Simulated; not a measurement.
# VCrB2: a trial structure relaxed, part 3 of 3

Aim: relax a trial structure of VCrB2 and see where it ends.

DFT PBE, scalar-relativistic, plane waves, PAW. Earlier steps stand in the parts before.

**4. Final relaxation**

The end of the coarse run is made exact in the group found at a tolerance of 0.06 Å and reduced to its primitive cell.

Contents of input.yaml:

```yaml
crystal:
  lattice:
    - [3.538739529, 0.0, 0.0]
    - [-1.7693697645, 3.0646383295, 0.0]
    - [0.0, 0.0, 4.5856715568]
  atoms:
    - { symbol: V, position: [0.0, 0.0, 0.5], spin: -2.0 }
    - { symbol: Cr, position: [0.0, 0.0, 0.0], spin: 1.14 }
    - { symbol: B, position: [0.3333333333, 0.6666666667, 0.0] }
    - { symbol: B, position: [0.6666666667, 0.3333333333, 0.0] }
basis:
  ecutwfc: 420
kpoints:
  mp_grid: { grid: [18, 18, 10] }
hamiltonian:
  xc: pbe
scf:
  occupations: { method: gaussian, width: 0.1 }
output:
  forces: true
  stress: true
  eigenvalues: true
  populations: true
magnetization:
  spin_polarized: true
relax:
  adjacent_minimum: "off"
  f_tol: 0.01
  max_steps: 80
  cell: { stress_tol: 0.05 }
```

Started as:

```
> dft run input.yaml --threads 1 --pin off --max-ram 2560MiB --backend cpu --events-out ev --progress --plain --runs-dir out
```

Log:

```text
Warning: RAYON_NUM_THREADS=1 ignored (pool sized by the plan → 1); use --threads N
Engine: dft, x86_64-unknown-linux-gnu
Pseudopotentials: kind: paw
Pseudopotential: V, paw, valence charge 13, recommended cutoff 420 eV (normal), V.paw
Pseudopotential: Cr, paw, valence charge 14, recommended cutoff 420 eV (normal), Cr.paw
Pseudopotential: B, paw, valence charge 3, recommended cutoff 420 eV (normal), B.paw
Functional definition: PBE
  parameter kappa = 0.804
  parameter beta = 0.06672455060314922
  exchange = pbe_x(kappa = kappa, mu = beta*pi^2/3)
  correlation = pbe_c(beta = beta)
Crystal: 4 atoms, lattice volume = 49.731 Å³
Basis set: ecut = 420 eV, 981 PW (Γ), exchange–correlation on 48×48×64 points (8 copies of the dense FFT grid, shifted against one another)
Bands: 23, of which v1, the nominal top of the filled ones, is band 17 counted from 1 (16 counted from 0)
Symmetry: 24 space group operations
Space group: P6/mmm (ITA 191), of the structure as read, at distance tolerance 3.7e-5 Å
Magnetic group: BNS 191.233 (UNI 1463), of the structure as read, at distance tolerance 3.7e-5 Å
k-points: 222 of 3240
Non-local potential: V, projectors of the file, l = 0: 3, l = 1: 2, l = 2: 3, l = 3: 1
Non-local potential: Cr, projectors of the file, l = 0: 3, l = 1: 2, l = 2: 3, l = 3: 1
Non-local potential: B, projectors of the file, l = 0: 2, l = 1: 2, l = 2: 1
PAW form: soft (Blöchl's): semilocal exchange-correlation on the pseudo side does not see the compensation charge
PAW one-centre angular grid: V, 590 points (default); XC on 64 Gauss nodes
PAW one-centre angular grid: Cr, 590 points (default); XC on 64 Gauss nodes
PAW one-centre angular grid: B, 110 points (default); XC on 64 Gauss nodes
Initial density: superposition of atomic densities (chi_scale 0.1, normalization cell)
Starting moments: Σ|m| = 3.14 μB on 2 of 4 sites
Initial wavefunctions: pseudopotential atomic-orbital guess
Functional: x = pbe(κ = 0.804, μ = 0.2195149727645171), c = pbe(β = 0.06672455060314922)
SCF iter   1: F=—  HF=-6601.181580 eV  |F-HF|=—  |Δ(HF+E_count)|=         —  Δρ=7.20e-2 (↑7.20e-2 ↓6.20e-2)  dr2=1.19e1  dr2_m=1.02e-1  M=-0.878 μB ∫|m|=2.667 μB  β_m=0.30  ethr=3.10e-3  ⟨swp⟩=3.9  Hψ=37393  notcnv=0
Mixer restart at iter 1: flushing history
preconditioner: auto → Kerker (q_TF=auto, 2.548 Å⁻¹)  [metal: Δε(μ)=0.004 eV  Ē_g=6.105 eV  σ=0.100 eV  W_gap=0.02  n_scr=20 (ndim 8)  ℏωp=21.7 eV  f_vac=0.000  D(μ)=4.38/eV (n_scr^D=52)]
spin=Collinear: Kerker preconditioning applied to the charge; magnetization (m = ρ↑ − ρ↓) channel mixes plain (no charge-response kernel on spin).
SCF iter   2: F=—  HF=-6597.713865 eV  |F-HF|=—  |Δ(HF+E_count)|=    3.47e0  Δρ=2.87e-2 (↑2.87e-2 ↓2.84e-2)  dr2=3.03e0  dr2_m=1.74e-2  M=-0.829 μB ∫|m|=2.812 μB  β_m=0.38  ethr=3.10e-3  ⟨swp⟩=2.0  Hψ=22649  notcnv=0  defer=511
SCF iter   3: F=—  HF=-6597.302923 eV  |F-HF|=—  |Δ(HF+E_count)|=   4.11e-1  Δρ=1.56e-2 (↑1.56e-2 ↓1.46e-2)  dr2=8.82e-1  dr2_m=5.73e-3  M=-0.870 μB ∫|m|=2.887 μB  β_m=0.67  ethr=3.10e-3  ⟨swp⟩=2.0  Hψ=15951  notcnv=0  defer=488
SCF iter   4: F=—  HF=-6597.652463 eV  |F-HF|=—  |Δ(HF+E_count)|=   3.50e-1  Δρ=6.65e-3 (↑5.18e-3 ↓6.65e-3)  dr2=1.17e-1  dr2_m=1.90e-3  M=-1.004 μB ∫|m|=2.949 μB  β_m=0.81  ethr=2.67e-3  ⟨swp⟩=2.1  Hψ=16678  notcnv=0  defer=469
SCF iter   5: F=—  HF=-6597.638181 eV  |F-HF|=—  |Δ(HF+E_count)|=         —  Δρ=9.28e-3 (↑4.14e-3 ↓9.28e-3)  dr2=3.95e-2  dr2_m=1.54e-2  M=-1.180 μB ∫|m|=3.118 μB  β_m=0.81  ethr=3.55e-4  ⟨swp⟩=2.2  Hψ=17119  notcnv=0  defer=469
Mixer restart at iter 5: flushing history
SCF iter   6: F=—  HF=-6597.647603 eV  |F-HF|=—  |Δ(HF+E_count)|=   9.42e-3  Δρ=3.41e-3 (↑3.23e-3 ↓3.41e-3)  dr2=1.42e-2  dr2_m=6.03e-4  M=-1.151 μB ∫|m|=3.112 μB  β_m=0.71  ethr=1.20e-4  ⟨swp⟩=2.1  Hψ=18050  notcnv=0  defer=468
SCF iter   7: F=—  HF=-6597.645854 eV  |F-HF|=—  |Δ(HF+E_count)|=   1.75e-3  Δρ=1.78e-3 (↑1.57e-3 ↓1.78e-3)  dr2=3.74e-3  dr2_m=4.08e-4  M=-1.180 μB ∫|m|=3.130 μB  β_m=0.72  ethr=4.30e-5  ⟨swp⟩=2.0  Hψ=20076  notcnv=0  defer=470
SCF iter   8: F=—  HF=-6597.646969 eV  |F-HF|=—  |Δ(HF+E_count)|=   1.11e-3  Δρ=9.89e-4 (↑8.36e-4 ↓9.89e-4)  dr2=5.42e-4  dr2_m=2.68e-4  M=-1.184 μB ∫|m|=3.150 μB  β_m=0.64  ethr=1.13e-5  ⟨swp⟩=2.1  Hψ=14884  notcnv=0  defer=466
SCF iter   9: F=—  HF=-6597.646965 eV  |F-HF|=—  |Δ(HF+E_count)|=   3.42e-6  Δρ=3.81e-4 (↑3.81e-4 ↓1.45e-4)  dr2=1.76e-4  dr2_m=1.01e-5  M=-1.187 μB ∫|m|=3.154 μB  β_m=0.82  ethr=1.64e-6  ⟨swp⟩=2.2  Hψ=14740  notcnv=0  defer=465
SCF iter  10: F=—  HF=-6597.647030 eV  |F-HF|=—  |Δ(HF+E_count)|=   6.45e-5  Δρ=1.65e-4 (↑1.30e-4 ↓1.65e-4)  dr2=2.67e-5  dr2_m=5.87e-6  M=-1.192 μB ∫|m|=3.161 μB  β_m=0.91  ethr=5.33e-7  ⟨swp⟩=2.0  Hψ=13037  notcnv=0  defer=465
SCF iter  11: F=—  HF=-6597.647081 eV  |F-HF|=—  |Δ(HF+E_count)|=   5.09e-5  Δρ=8.42e-5 (↑2.46e-5 ↓8.42e-5)  dr2=5.41e-6  dr2_m=6.67e-7  M=-1.194 μB ∫|m|=3.163 μB  β_m=0.95  ethr=8.08e-8  ⟨swp⟩=2.1  Hψ=13896  notcnv=0  defer=464
SCF iter  12: F=—  HF=-6597.647082 eV  |F-HF|=—  |Δ(HF+E_count)|=   1.47e-6  Δρ=3.12e-5 (↑1.87e-5 ↓3.12e-5)  dr2=4.57e-7  dr2_m=2.13e-7  M=-1.194 μB ∫|m|=3.164 μB  β_m=0.98  ethr=1.64e-8  ⟨swp⟩=2.0  Hψ=13146  notcnv=0  defer=464
SCF iter  13: F=—  HF=-6597.647082 eV  |F-HF|=—  |Δ(HF+E_count)|=  2.24e-10  Δρ=4.50e-6 (↑3.20e-6 ↓4.50e-6)  dr2=2.27e-8  dr2_m=3.44e-9  M=-1.194 μB ∫|m|=3.164 μB  β_m=0.99  ethr=1.39e-9  ⟨swp⟩=2.1  Hψ=15253  notcnv=0  defer=464
SCF iter  14: F=-6597.647082 eV  HF=-6597.647082 eV  |F-HF|=2.24e-8  |Δ(HF+E_count)|=   3.28e-9  Δρ=3.89e-6 (↑1.94e-6 ↓3.89e-6)  dr2=2.44e-8  dr2_m=5.29e-10  M=-1.194 μB ∫|m|=3.165 μB  ethr=6.88e-11  ⟨swp⟩=5.9  Hψ=33794  notcnv=0
SCF 1 converged in 14 iterations: F = -6597.647082 eV  dr2 = 2.44e-8
relax step   1: F+E_penalty+E_count = -6597.64708243 eV  Δ(F+E_penalty+E_count) = +0.000e0 eV  max|allowed force component| = 2.313e-17 eV/Å  Δτ_max = 0.0000 Å  P = -1.939 GPa  Ω = 49.731 Å³  (14 SCF iters, dr2 threshold 1.00e-7 eV, accepted)
[... 19 lines left out ...]
relax step   2: F+E_penalty+E_count = -6597.65591558 eV  Δ(F+E_penalty+E_count) = -8.833e-3 eV  max|allowed force component| = 1.480e-16 eV/Å  Δτ_max = 0.0000 Å  P = -1.132 GPa  Ω = 49.246 Å³  energy of the carried Pulay correction = +4.044e-4 eV  (11 SCF iters, dr2 threshold 4.00e-7 eV, accepted)
[... 16 lines left out ...]
relax step   3: F+E_penalty+E_count = -6597.66381487 eV  Δ(F+E_penalty+E_count) = -7.899e-3 eV  max|allowed force component| = 7.401e-17 eV/Å  Δτ_max = 0.0000 Å  P = +0.431 GPa  Ω = 48.285 Å³  energy of the carried Pulay correction = +1.212e-3 eV  (10 SCF iters, dr2 threshold 4.00e-7 eV, accepted)
[... 13 lines left out ...]
relax step   4: F+E_penalty+E_count = -6597.66389009 eV  Δ(F+E_penalty+E_count) = -7.522e-5 eV  max|allowed force component| = 5.320e-17 eV/Å  Δτ_max = 0.0000 Å  P = +0.086 GPa  Ω = 48.439 Å³  energy of the carried Pulay correction = +1.080e-3 eV  (9 SCF iters, dr2 threshold 4.00e-7 eV, accepted)
[... 14 lines left out ...]
relax step   5: F+E_penalty+E_count = -6597.66388777 eV  Δ(F+E_penalty+E_count) = +2.317e-6 eV  max|allowed force component| = 2.244e-16 eV/Å  Δτ_max = 0.0000 Å  P = -0.003 GPa  Ω = 48.459 Å³  energy of the carried Pulay correction = +1.061e-3 eV  (10 SCF iters, dr2 threshold 5.12e-8 eV, accepted)
[... 17 lines left out ...]
relax step   6: F+E_penalty+E_count = -6597.66294974 eV  Δ(F+E_penalty+E_count) = +9.380e-4 eV  max|allowed force component| = 2.244e-16 eV/Å  Δτ_max = 0.0000 Å  P = -0.018 GPa  Ω = 48.459 Å³  stress off target by 3.03e-2 GPa  SCF on the basis re-selected at this cell (its energy is not comparable with the rows above)  (12 SCF iters)
basis re-selected at this cell: Δ(F+E_penalty+E_count) = +9.380e-4 eV, ΔP = -0.014 GPa vs the last step (what re-selecting the basis moved, of the pressure what is left beyond the Pulay correction that the steps carried, after the strain that the cell walked since its last selection, with what the two solves' SCF thresholds leave and, on support functions, any second-order correction that the steps lacked; it is no measure of the basis error at this ecutwfc). The dense FFT grid was sized anew with the basis: this SCF ran on 24×24×30 points, the steps before it on 24×24×32, so part of this shift can come from that change (see relax.cell in the input reference). This SCF's stress stands 3.03e-2 GPa from its target on what of the cell is left free (relax.cell.stress_tol is 5.00e-2 GPa) and its largest allowed force component is 2.24e-16 eV/Å (relax.f_tol is 1.00e-2 eV/Å): within both
SCF converged after 12 iterations
Magnetization: -1.1378 μB (15.9311 up, 17.0689 down)
Absolute magnetization: 2.7931 μB (∫|ρ↑−ρ↓|, with the PAW one-centre terms)
Spin contamination: 0.5734 ħ² per cell (⟨S²⟩ above its minimum at these occupations)
Per-site moments (μB) at R_I (Å): [(-1.4770213685798224, 0.9228382205233804), (0.6193299492195958, 0.8422121076474056), (0.018680480867487033, 0.8422121076474056), (0.01868048086748696, 0.8422121076474056)]
Free energy (F): -6597.662950 eV
Harris-Foulkes:  -6597.662950 eV  (|F-HF|=1.00e-11)
Internal energy: -6597.643845 eV  (E = F + TS)
E sigma→0 (E₀):  -6597.653397 eV
Entropy (-TS):   -0.019105 eV (-4.776 meV/atom)
Fermi energy:    12.022586 eV
--- Per-component energies (eV) ---
  E_band       = -415.949696
  E_kinetic    = 775.234600
  E_local      = -3221.050213  (includes V_loc(G=0)·N_el)
  E_nonlocal   = 67.545349
  E_hartree    = 1416.957738
  E_xc         = -331.127575
  E_vxc        = -415.615641  (∫ρ·V_xc dr)
  E_paw        = -2472.881850  (= ΣΔE_a)
  E_vpaw       = -455.980024  (= ΣTr[D̂ρ^β])
  E_aug_tail   = 0.000682  (compensation charges beyond the density's cutoff)
  E_ewald      = -2832.322577
  E_smearing   = -0.019105  (= −TS)
  E_closure    = 0.000000  (closes the sum)
  Σ components = -6597.662950   (vs F -6597.662950, Δ=0.00e0)
--- Forces (eV/Å), atoms counted from 1 ---
  atom   1  V     -0.00000000     0.00000000     0.00000000
  atom   2  Cr     0.00000000     0.00000000     0.00000000
  atom   3  B      0.00000000     0.00000000     0.00000000
  atom   4  B     -0.00000000    -0.00000000     0.00000000
  max |Σ_I F_I| component: 2.78e-17 eV/Å
--- Stress (GPa, compression-positive) ---
       -0.011291      -0.000000       0.000000
        0.000000      -0.011291       0.000000
        0.000000       0.000000      -0.030290
  P = ⅓ Tr σ = -0.0176 GPa (-0.176 kbar)
--- Band table (eV; the first three rows and the last of 444) ---
  k-point 0 ↑: bands = ["-59.1267", "-51.2020", "-30.9321", "-30.5029", "-30.5029", "-25.2000", "-24.9721", "-24.9721", "0.4065", "6.8561", "6.8561", "8.3372", "9.0383", "10.5667", "10.5667", "11.0493", "13.4027", "13.4027", "14.4225", "15.0481", "15.0481", "15.8033", "15.8033"]
  k-point 1 ↑: bands = ["-59.1265", "-51.2027", "-30.9215", "-30.5028", "-30.5028", "-25.2158", "-24.9724", "-24.9724", "0.4333", "6.8627", "6.8627", "7.9114", "9.3746", "10.6309", "10.6309", "11.3049", "13.3782", "13.3782", "14.4427", "14.7089", "14.7089", "16.0812", "16.0812"]
  k-point 2 ↑: bands = ["-59.1260", "-51.2043", "-30.8935", "-30.5025", "-30.5025", "-25.2573", "-24.9733", "-24.9733", "0.5057", "6.8803", "6.8803", "7.2710", "9.8855", "10.8191", "10.8191", "11.8760", "13.3143", "13.3143", "14.1238", "14.1238", "14.4982", "16.4860", "16.4860"]
  k-point 221 ↓: bands = ["-58.3900", "-52.8919", "-29.9815", "-29.8696", "-29.8696", "-26.8318", "-26.8318", "-26.7149", "4.3221", "4.3221", "6.6003", "8.5689", "8.5689", "11.4025", "11.4025", "11.5714", "12.0151", "12.0151", "12.4647", "12.6190", "12.6190", "14.0921", "15.3376"]
--- Relaxed structure (5 steps of the walk, 5 accepted, 1 SCFs on fresh bases) ---
  F+E_penalty+E_count = -6597.66294974 eV   max|allowed force component| = 2.244e-16 eV/Å   (the final SCF, on the basis selected at the relaxed cell)
  cell:  # Å, volume = 48.4595 Å³
    - [3.536373724109031, 0.0, 0.0]
    - [-1.7681868620545156, 3.0625894823542033, 0.0]
    - [0.0, 0.0, 4.4743671298103305]
  atoms:
    - { symbol: V, position: [-9.895156703361676e-36, 4.058651044656924e-35, 0.49999999999999994] }
    - { symbol: Cr, position: [-8.651804404513274e-36, -1.7020149542109682e-35, 0.0] }
    - { symbol: B, position: [0.3333333333333333, 0.6666666666666667, 0.0] }
    - { symbol: B, position: [0.6666666666666667, 0.3333333333333333, 0.0] }
--- Löwdin populations: 4 sites ---
  site symbol       q [e]    m [muB]
     0      V     12.3519    -2.0316
     1     Cr     13.8213     0.8252
     2      B      3.3542     0.0449
     3      B      3.3542     0.0449
  spilling = 0.003588 (of n_electrons = 33.000000)
```

Wall time 4.4 min (1 thread of Intel Xeon at 2.70GHz, shared host); peak memory 0.72 GiB.

The steps of the relaxation:

| step | energy from step 1 (eV/cell) | largest force component (eV/Å) | pressure (GPa) | volume (Å³) |
| --- | --- | --- | --- | --- |
| 1 | 0.0000 | 0.0000 | -1.94 | 49.73 |
| 2 | -0.0088 | 0.0000 | -1.13 | 49.25 |
| 3 | -0.0167 | 0.0000 | 0.43 | 48.29 |
| 4 | -0.0168 | 0.0000 | 0.09 | 48.44 |
| 5 | -0.0168 | 0.0000 | 0.00 | 48.46 |
| 6 | -0.0159 | 0.0000 | -0.02 | 48.46 |

Step 1 is the start. Step 6 repeats the geometry before it on a plane-wave basis chosen anew for that cell, so its energy need not be comparable with the rows above.

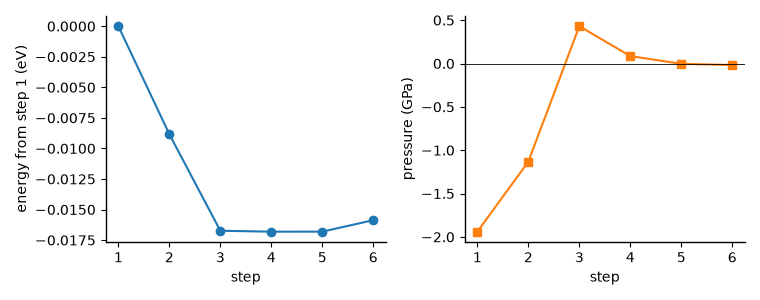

Energy and pressure along the relaxation.

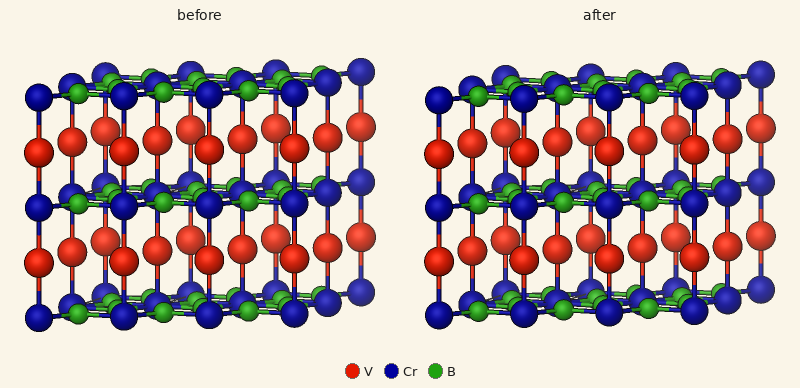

Before and after, at one scale.

|  | before | after | change |
| --- | --- | --- | --- |
| a (Å) | 3.539 | 3.536 | -0.1 % |
| b (Å) | 3.539 | 3.536 | -0.1 % |
| c (Å) | 4.586 | 4.474 | -2.4 % |
| volume (Å³/atom) | 12.43 | 12.11 | -2.6 % |
| shortest distance (Å) | 2.043 | 2.042 | -0.1 % |
| space group (0.01 Å) | P6/mmm | P6/mmm | same |

The run keeps the 24 symmetry operations of the start, so it could not have lowered the symmetry.

Per atom:

```csv
atom,moment in the atom's sphere (μB),Löwdin electrons
V1,-1.48,12.35
Cr2,0.62,13.82
B3,0.02,3.35
B4,0.02,3.35
```

**5. Outcome**

The summary covers parts 1 to 3. Changes of volume or cell count from the first structure of part 1.

| quantity | value |
| --- | --- |
| symmetry at the end (tolerance 0.05 Å) | space group P6/mmm (No. 191) |
| conventional cell | a = 3.536 Å, b = 3.536 Å, c = 4.474 Å, α = 90.00°, β = 90.00°, γ = 120.00° |
| volume | 12.11 Å³/atom |
| energy over the elements | +1.08 eV/atom |
| gap on the mesh | none (metal) |
| total moment | -1.14 μB/cell |

In words: The space group P6/mmm (No. 191) is kept, and the volume per atom grows by 20.6 % from the first guess. With a positive formation energy it can't be a ground state. No finished test with a distortion of lower symmetry is shown, so the end may be a saddle point. Other magnetic orders were not searched.
